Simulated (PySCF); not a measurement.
Single-point calculation, with input and output: H$_{2}$O$_{2}$

System: H$_{2}$O$_{2}$, SMILES OO.
Method: HF/aug-cc-pVTZ, RHF (PySCF 2.14.0).

The geometry comes from this level: PBE0-D4/def2-TZVP.

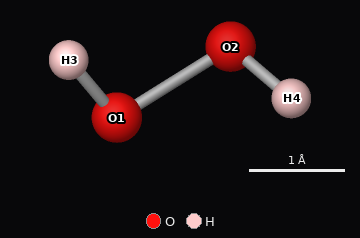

The structure as given in the input (ball-and-stick view, seen on its broad side; atoms are numbered from 1 in the order of the input).

## Input (run.py)
```python
from pyscf import gto, scf

mol = gto.M(
    atom='''
O     -0.919919    -1.098120     0.057826
O      0.091274     1.376477     0.390984
H      0.352245    -2.110824     0.883258
H      0.476400     1.832656    -1.332068
''',
    basis='aug-cc-pvtz',
    max_memory=1860,
    unit='bohr',
    spin=0,
    verbose=3,
)

mf = scf.RHF(mol)
mf.conv_tol = 1e-10
mf.kernel()
if not mf.converged:
    mf = mf.newton().run(mf.mo_coeff, mf.mo_occ)

e_tot = mf.e_tot
print('E(%s) = %.9f' % ('HF', e_tot))
```

Hardware: 1 thread of Arm Neoverse V1, 24 GiB of memory available, shared host.

Command:
```bash
OMP_NUM_THREADS=1 python run.py
```

## Log
```
converged SCF energy = -150.840966164734
E(HF) = -150.840966165
```

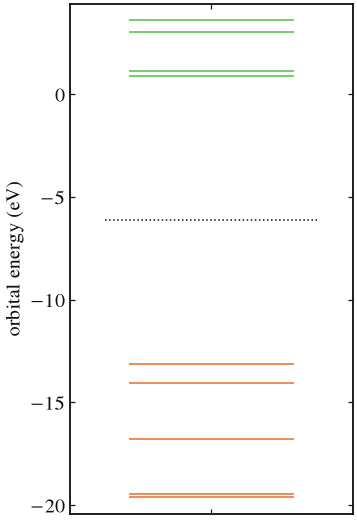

Orbital energies near the frontier; the dotted line parts filled from empty levels, and levels within 0.02 eV of each other stand side by side. Highest filled −13.15 eV, lowest empty 0.89 eV, 14.04 eV apart.

## Summary

```json
{"quantity": "outcome", "value": "converged"}
{"quantity": "total energy", "value": "−150.840966 hartree"}
{"quantity": "basis functions", "value": "138"}
{"quantity": "HOMO", "value": "−13.15 eV"}
{"quantity": "LUMO", "value": "0.89 eV"}
{"quantity": "dipole moment", "value": "1.85 D"}
{"quantity": "wall time", "value": "4.8 s"}
{"quantity": "peak memory", "value": "0.45 GiB"}
```
